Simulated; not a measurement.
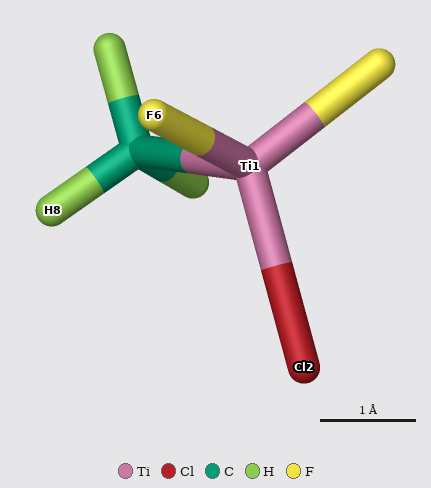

Figure 1. The starting structure (stick view, seen at a tilt; atoms are numbered from 1 in the order of the input). Sticks mark near contacts. Bond lengths as drawn: Cl–Ti 2.21 Å, C–H 1.11 Å, C–Ti 2.06 Å and F–Ti 1.75 Å.

## CH3ClF2Ti: nudged elastic band

The run: nudged elastic band of CH3ClF2Ti. Method and program: RKS BLYP-D4/def2-SVP.

It belongs to a series of runs on one base structure; here: band between the two ends. Figures and captions count atoms from 1; the log counts them from 0 in places.

### The program's output
```
Engine: dft, x86_64-unknown-linux-gnu
Functional definition: BLYP
  parameter beta = 0.0042
  parameter a = 0.04918
  parameter b = 0.132
  parameter c = 0.2533
  parameter d = 0.349
  exchange = b88_x(beta = beta)
  correlation = lyp_c(a = a, b = b, c = c, d = d)
1203 factors; their error is unknown
mean field evaluation 1: about -42138.5150 eV, gradient 7.8e1 eV
mean field evaluation 2: about -41790.2011 eV, gradient 4.2e2 eV
mean field evaluation 4: about -42142.1484 eV, gradient 6.8e1 eV
mean field evaluation 8: about -42151.5374 eV, gradient 5.9e-1 eV
mean field evaluation 16: about -42151.4906 eV, gradient 9.0e-4 eV
mean field -42151.49055645 eV, -1549.0387066430 hartree, gradient 2.7e-5 eV, S^2 0.000000; 0 other end points of the search recorded, 0 dependent functions left out
the calculation of the forces begins
reference -42151.49101770 eV, -1549.0387235936 hartree; 33, 33 occupied and 73, 73 virtual orbitals, 1203 factors
1203 factors; their error is unknown
mean field evaluation 32: about -42151.4904 eV, gradient 1.5e-2 eV
mean field -42151.49035360 eV, -1549.0386991886 hartree, gradient 2.7e-5 eV, S^2 0.000000; 0 other end points of the search recorded, 0 dependent functions left out
[... from here on the field's lines of each further geometry are left out, up to the last ...]
NEB iter   1: max|band force component| = 7.076e0 eV/Å  barrier→ = 2.9915 eV  barrier← = 2.9916 eV  Δτ_max = 0.1976 Å  (268 SCF iters)
NEB iter   2: max|band force component| = 2.642e0 eV/Å  barrier→ = 2.0464 eV  barrier← = 2.0465 eV  Δτ_max = 0.1968 Å  (193 SCF iters)
NEB iter   3: max|band force component| = 1.574e0 eV/Å  barrier→ = 1.1204 eV  barrier← = 1.1204 eV  Δτ_max = 0.2000 Å  (194 SCF iters)
NEB iter   4: max|band force component| = 2.104e0 eV/Å  barrier→ = 0.7789 eV  barrier← = 0.7789 eV  Δτ_max = 0.0994 Å  (179 SCF iters)
NEB iter   5: max|band force component| = 9.373e-1 eV/Å  barrier→ = 0.5214 eV  barrier← = 0.5215 eV  Δτ_max = 0.1920 Å  (168 SCF iters)
NEB iter   6: max|band force component| = 6.865e-1 eV/Å  barrier→ = 0.2882 eV  barrier← = 0.2883 eV  Δτ_max = 0.1970 Å  (171 SCF iters)
NEB iter   7: max|band force component| = 3.516e-1 eV/Å  barrier→ = 0.1350 eV  barrier← = 0.1351 eV  CI = image 3  Δτ_max = 0.1969 Å  (169 SCF iters)
NEB iter   8: max|band force component| = 2.273e-1 eV/Å  barrier→ = 0.0565 eV  barrier← = 0.0566 eV  CI = image 3  Δτ_max = 0.1039 Å  (166 SCF iters)
NEB iter   9: max|band force component| = 1.684e-1 eV/Å  barrier→ = 0.0419 eV  barrier← = 0.0420 eV  CI = image 3  Δτ_max = 0.0266 Å  (165 SCF iters)
NEB iter  10: max|band force component| = 8.571e-2 eV/Å  barrier→ = 0.0395 eV  barrier← = 0.0396 eV  CI = image 3  Δτ_max = 0.0185 Å  (146 SCF iters)
NEB iter  11: max|band force component| = 1.097e-1 eV/Å  barrier→ = 0.0396 eV  barrier← = 0.0397 eV  CI = image 3  Δτ_max = 0.0076 Å  (133 SCF iters)
the calculation of the forces begins
reference -42151.48123815 eV, -1549.0383642020 hartree; 33, 33 occupied and 73, 73 virtual orbitals, 1203 factors
1203 factors; their error is unknown
mean field evaluation 608: about -42151.4917 eV, gradient 2.0e0 eV
mean field -42151.45307917 eV, -1549.0373293785 hartree, gradient 1.9e-5 eV, S^2 0.000000; 1 other end points of the search recorded, 0 dependent functions left out
the calculation of the forces begins
reference -42151.45353843 eV, -1549.0373462558 hartree; 33, 33 occupied and 73, 73 virtual orbitals, 1203 factors
NEB iter  12: max|band force component| = 5.856e-3 eV/Å  barrier→ = 0.0390 eV  barrier← = 0.0390 eV  CI = image 3  Δτ_max = 0.0000 Å  (296 SCF iters)
```

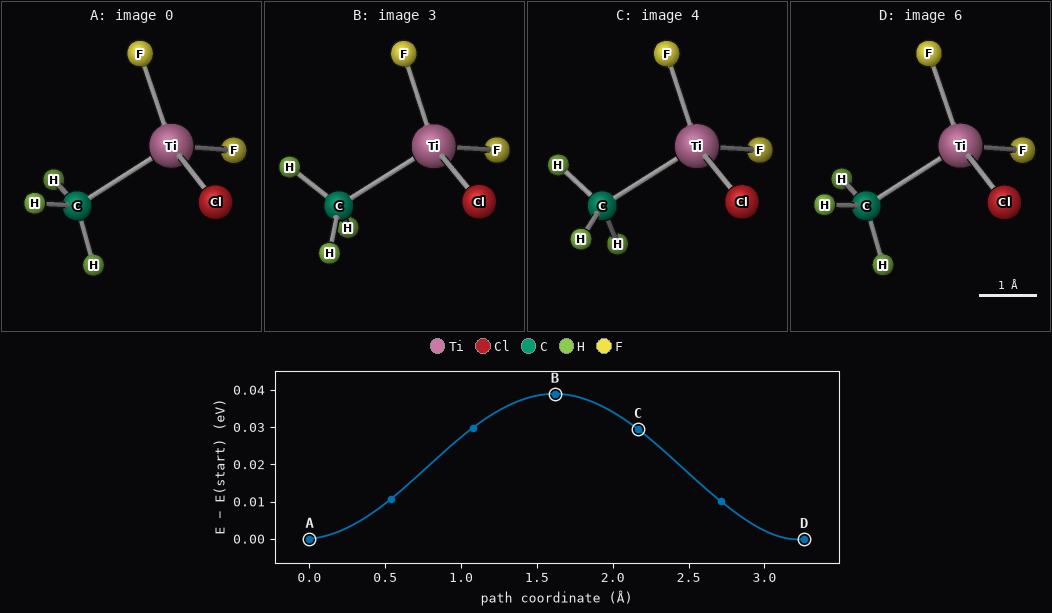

Figure 2. Images of the last band (counted from 0; ball-and-stick, seen at a tilt) above the energy along the path; the line is a cubic interpolation that uses the forces. The highest image is number 3, 0.039 eV above the start and 0.039 eV above the end (the climbing image); start and end have the same energy. The path is 3.26 Å long. The band converged in 12 iterations.

```
Total energy: -42151.81738363 eV, -1549.0507173203 hartree
Atom 0 at     0.093224     0.549960     0.785499 Å, force     0.000715     0.001341     0.001102 eV/Å
Atom 1 at     2.207946     0.319593     1.379974 Å, force    -0.002203    -0.000579    -0.001309 eV/Å
Atom 2 at    -0.208814    -0.602750    -0.906600 Å, force    -0.001324     0.004263     0.005003 eV/Å
Atom 3 at     0.741411    -1.105600    -1.178784 Å, force     0.001485    -0.002479    -0.002520 eV/Å
Atom 4 at    -0.293523     2.199341     0.335551 Å, force    -0.001844    -0.005736     0.004499 eV/Å
Atom 5 at    -1.009085    -0.061683     2.003394 Å, force     0.002041     0.005814    -0.003596 eV/Å
Atom 6 at    -0.540168     0.059720    -1.732855 Å, force     0.000605    -0.001217    -0.001611 eV/Å
Atom 7 at    -0.990893    -1.358479    -0.686177 Å, force     0.000525    -0.001408    -0.001569 eV/Å
Dipole moment:    -0.065586    -0.146303    -0.226352 e Å
this run last wrote the band of iteration 12 to [file]
```

### The last band as extended XYZ (Å, eV, eV/Å)
```
8
Properties=species:S:1:pos:R:3:forces:R:3 image=0 energy=-42151.85588
Ti    0.0880    0.5223    0.8111   -0.0066   0.0132   0.0163
Cl    2.0412   -0.1202    1.6143   -0.0013  -0.0042  -0.0078
C    -0.1950   -0.5403   -0.9301   -0.0003   0.0055   0.0059
H     0.6393   -0.3192   -1.6276    0.0052   0.0023  -0.0062
F     0.0593    2.2133    0.3495   -0.0010  -0.0099  -0.0005
F    -1.2541    0.0962    1.8554    0.0039   0.0026  -0.0099
H    -1.1616   -0.2280   -1.3798   -0.0010  -0.0005   0.0005
H    -0.2170   -1.6241   -0.6929    0.0011  -0.0090   0.0016
8
Properties=species:S:1:pos:R:3:forces:R:3 image=1 energy=-42151.84512
Ti    0.0845    0.5236    0.8100    0.0002   0.0009  -0.0004
Cl    2.1029    0.0128    1.5440   -0.0035  -0.0088   0.0045
C    -0.1944   -0.5513   -0.9277    0.0001   0.0004   0.0008
H     0.7531   -0.5587   -1.5052   -0.0023   0.0145  -0.0080
F    -0.0705    2.2115    0.3635    0.0084   0.0005  -0.0027
F    -1.1874    0.0125    1.9024   -0.0058   0.0067  -0.0033
H    -0.9969   -0.0617   -1.5191   -0.0129  -0.0081   0.0073
H    -0.4911   -1.5886   -0.6680    0.0158  -0.0062   0.0019
8
Properties=species:S:1:pos:R:3:forces:R:3 image=2 energy=-42151.82602
Ti    0.0855    0.5417    0.7940   -0.0005   0.0000  -0.0015
Cl    2.1520    0.1763    1.4814   -0.0017  -0.0078   0.0056
C    -0.1978   -0.5846   -0.9162   -0.0006   0.0006   0.0013
H     0.7903   -0.8500   -1.3445    0.0022   0.0125  -0.0091
F    -0.1810    2.2115    0.3327    0.0076   0.0009  -0.0021
F    -1.1121   -0.0097    1.9488   -0.0055   0.0067  -0.0030
H    -0.7781    0.0197   -1.6444   -0.0142  -0.0040   0.0049
H    -0.7586   -1.5048   -0.6519    0.0127  -0.0089   0.0039
8
Properties=species:S:1:pos:R:3:forces:R:3 image=3 energy=-42151.81692
Ti    0.0932    0.5500    0.7855    0.0007   0.0013   0.0011
Cl    2.2079    0.3196    1.3800   -0.0022  -0.0006  -0.0013
C    -0.2088   -0.6028   -0.9066   -0.0013   0.0043   0.0050
H     0.7414   -1.1056   -1.1788    0.0015  -0.0025  -0.0025
F    -0.2935    2.1993    0.3356   -0.0018  -0.0057   0.0045
F    -1.0091   -0.0617    2.0034    0.0020   0.0058  -0.0036
H    -0.5402    0.0597   -1.7329    0.0006  -0.0012  -0.0016
H    -0.9909   -1.3585   -0.6862    0.0005  -0.0014  -0.0016
8
Properties=species:S:1:pos:R:3:forces:R:3 image=4 energy=-42151.82639
Ti    0.0817    0.5324    0.8008   -0.0007  -0.0010  -0.0006
Cl    2.2140    0.3639    1.3497    0.0033   0.0076  -0.0054
C    -0.1964   -0.5825   -0.9176   -0.0001   0.0010   0.0007
H     0.6341   -1.3111   -1.0166   -0.0061  -0.0121   0.0083
F    -0.3796    2.1750    0.3997   -0.0084  -0.0018   0.0032
F    -0.9783   -0.1601    2.0128    0.0054  -0.0054   0.0025
H    -0.2104    0.1011   -1.7915    0.0159   0.0002  -0.0027
H    -1.1651   -1.1186   -0.8373   -0.0093   0.0114  -0.0060
8
Properties=species:S:1:pos:R:3:forces:R:3 image=5 energy=-42151.84580
Ti    0.0842    0.5219    0.8114   -0.0004  -0.0007   0.0004
Cl    2.2324    0.3713    1.2972    0.0023   0.0076  -0.0066
C    -0.2001   -0.5658   -0.9173    0.0000   0.0004   0.0005
H     0.4104   -1.4911   -0.8678   -0.0108  -0.0091   0.0083
F    -0.4173    2.1593    0.4380   -0.0086  -0.0019   0.0026
F    -0.9419   -0.2210    2.0228    0.0058  -0.0062   0.0019
H     0.1097    0.0496   -1.7873    0.0163  -0.0039   0.0005
H    -1.2773   -0.8241   -0.9971   -0.0046   0.0139  -0.0077
8
Properties=species:S:1:pos:R:3:forces:R:3 image=6 energy=-42151.85595
Ti    0.0767    0.4975    0.8297   -0.0041   0.0009   0.0009
Cl    2.2378    0.3945    1.2663    0.0033   0.0003   0.0006
C    -0.1934   -0.5385   -0.9292   -0.0038  -0.0094  -0.0158
H     0.1447   -1.5868   -0.7865   -0.0078   0.0217  -0.0050
F    -0.4854    2.1276    0.5141    0.0004  -0.0016   0.0008
F    -0.9070   -0.3262    2.0241    0.0007   0.0012  -0.0010
H     0.4011   -0.0509   -1.7307   -0.0132  -0.0119   0.0157
H    -1.2744   -0.5171   -1.1879    0.0245  -0.0013   0.0037
```

This output came from the following input.

### Input file
```yaml
crystal:
  periodic: [false, false, false]
  atoms:
    - { symbol: Ti, position_ang: [0.088015, 0.52228, 0.811089] }
    - { symbol: Cl, position_ang: [2.041204, -0.120153, 1.614304] }
    - { symbol: C, position_ang: [-0.194979, -0.540302, -0.930097] }
    - { symbol: H, position_ang: [0.63927, -0.319171, -1.627585] }
    - { symbol: F, position_ang: [0.05932, 2.213329, 0.349515] }
    - { symbol: F, position_ang: [-1.254097, 0.096214, 1.855407] }
    - { symbol: H, position_ang: [-1.161611, -0.228038, -1.379753] }
    - { symbol: H, position_ang: [-0.217024, -1.624058, -0.692878] }
basis:
  gaussian: { orbitals: def2-SVP }
hamiltonian:
  xc: blyp
  dispersion: d4
neb:
  order_check: false
  images: 5
  f_tol: 0.03
  max_iterations: 60
  final_atoms:
    - { symbol: Ti, position_ang: [0.07674484, 0.4974913, 0.82965764] }
    - { symbol: Cl, position_ang: [2.23778897, 0.3944727, 1.26630585] }
    - { symbol: C, position_ang: [-0.19343142, -0.53851429, -0.92921203] }
    - { symbol: H, position_ang: [0.14466578, -1.58677254, -0.78647853] }
    - { symbol: F, position_ang: [-0.48538136, 2.1276359, 0.51412595] }
    - { symbol: F, position_ang: [-0.90695231, -0.32617709, 2.02414451] }
    - { symbol: H, position_ang: [0.40106737, -0.05088508, -1.73065895] }
    - { symbol: H, position_ang: [-1.27440386, -0.5171499, -1.18788246] }
  initial_path:
    images:
      - { positions_ang: [[0.088015, 0.52228, 0.811089], [2.041204, -0.120153, 1.614304], [-0.194979, -0.540302, -0.930097], [0.63927, -0.319171, -1.627585], [0.05932, 2.213329, 0.349515], [-1.254097, 0.096214, 1.855407], [-1.161611, -0.228038, -1.379753], [-0.217024, -1.624058, -0.692878]] }
      - { positions_ang: [[-0.07978011, 0.59000782, 0.80828563], [2.12787746, -0.15602414, 1.30848684], [-0.23979486, -0.51826304, -0.88311018], [0.7611972, -0.42127455, -1.22943485], [-0.05553957, 2.24244999, 0.30147728], [-1.19351056, -0.00508577, 1.91924496], [-0.90194381, -0.16545853, -1.51690507], [-0.41840775, -1.56625077, -0.70804261]] }
      - { positions_ang: [[-0.24757522, 0.65773565, 0.80548225], [2.21455092, -0.19189529, 1.00266968], [-0.28461072, -0.49622408, -0.83612336], [0.8831244, -0.52337811, -0.8312847], [-0.17039914, 2.27157097, 0.25343957], [-1.13292412, -0.10638553, 1.98308291], [-0.64227662, -0.10287907, -1.65405714], [-0.6197915, -1.50844355, -0.72320721]] }
      - { positions_ang: [[-0.41537033, 0.72546347, 0.80267888], [2.30122437, -0.22776643, 0.69685252], [-0.32942658, -0.47418512, -0.78913654], [1.0050516, -0.62548166, -0.43313455], [-0.28525872, 2.30069196, 0.20540185], [-1.07233768, -0.2076853, 2.04692087], [-0.38260942, -0.0402996, -1.79120921], [-0.82117525, -1.45063632, -0.73837182]] }
      - { positions_ang: [[-0.25133194, 0.64947275, 0.8116718], [2.28007924, -0.02035339, 0.8866703], [-0.28409486, -0.49562818, -0.83582837], [0.71825633, -0.94591195, -0.55091588], [-0.35196627, 2.24300661, 0.30830989], [-1.01720922, -0.24718256, 2.03932875], [-0.12138383, -0.04382809, -1.77102579], [-0.97225145, -1.13947418, -0.8882087]] }
      - { positions_ang: [[-0.08729355, 0.57348203, 0.82066472], [2.2589341, 0.18705965, 1.07648807], [-0.23876314, -0.51707124, -0.8825202], [0.43146105, -1.26634225, -0.6686972], [-0.41867382, 2.18532126, 0.41121792], [-0.96208077, -0.28667983, 2.03173663], [0.13984177, -0.04735659, -1.75084237], [-1.12332766, -0.82831204, -1.03804558]] }
      - { positions_ang: [[0.07674484, 0.4974913, 0.82965764], [2.23778897, 0.3944727, 1.26630585], [-0.19343142, -0.53851429, -0.92921203], [0.14466578, -1.58677254, -0.78647853], [-0.48538136, 2.1276359, 0.51412595], [-0.90695231, -0.32617709, 2.02414451], [0.40106737, -0.05088508, -1.73065895], [-1.27440386, -0.5171499, -1.18788246]] }
```

Run as:
```bash
dft run input.yaml --threads 2 --pin off --max-ram 3072MiB --backend cpu --events-out ev --progress --plain --runs-dir out
```

### Key numbers

| quantity | value |
| --- | --- |
| outcome | converged |
| highest image above the start | 0.039 eV |
| highest image above the end | 0.039 eV |
| hardware | 2 threads of Intel Xeon (Sapphire Rapids), 16 GiB of memory available, shared host |
| wall time | 1.7 min (CPU time 3.2 min) |
| peak memory | 0.19 GiB |

Whether the highest image is a saddle point, and of what order, was not checked.
